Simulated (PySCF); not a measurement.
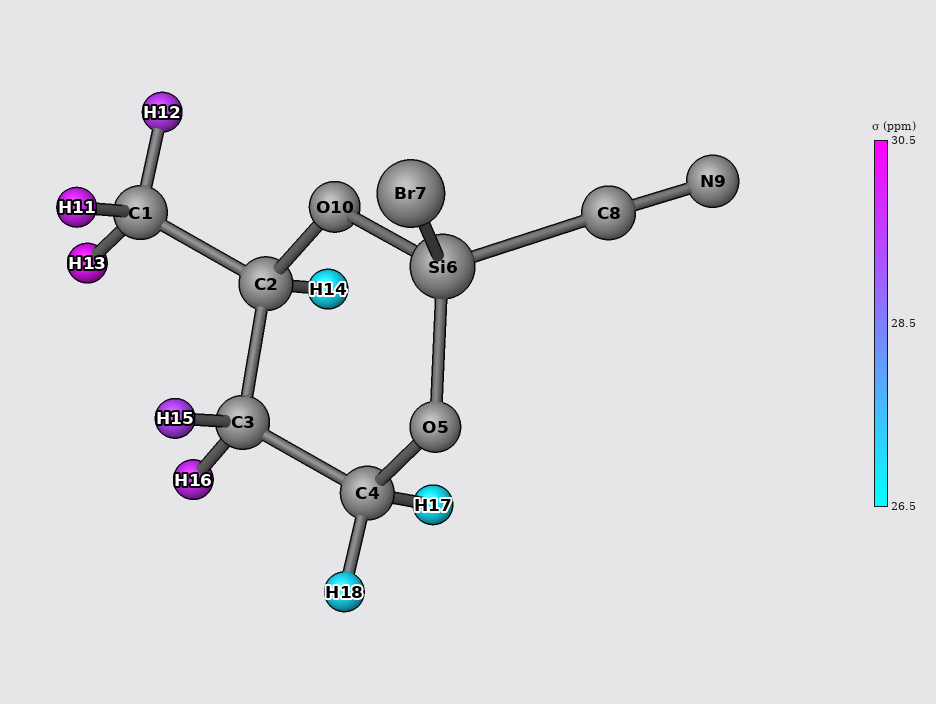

Atoms are coloured by their isotropic NMR shieldings (H only, the others grey). Computed geometry: PBE0-D3(BJ)/def2-SVP optimisation. No frequency run is at hand to confirm it as a minimum. Properties computed with GIAO PBE0/pcSseg-1 NMR shielding, non-relativistic, IEF-PCM cyclohexane (PySCF 2.14.0).

Which H atom is the most shielded (lowest chemical shift)?

H13 (30.17 ppm).

Which H atom is the least shielded (highest chemical shift)?

H17 (26.84 ppm).

How wide is the range of H shifts?

3.33 ppm.

Give the isotropic NMR shieldings of the H atoms atom by atom.

```csv
atom,σ (ppm)
H11,29.92
H12,29.55
H13,30.17
H14,26.89
H15,29.40
H16,29.81
H17,26.84
H18,26.99
```

Run time: the PBE0/pcSseg-1 NMR shielding run behind this (18 atoms in its input) took 2.7 min on one thread (processor not recorded).
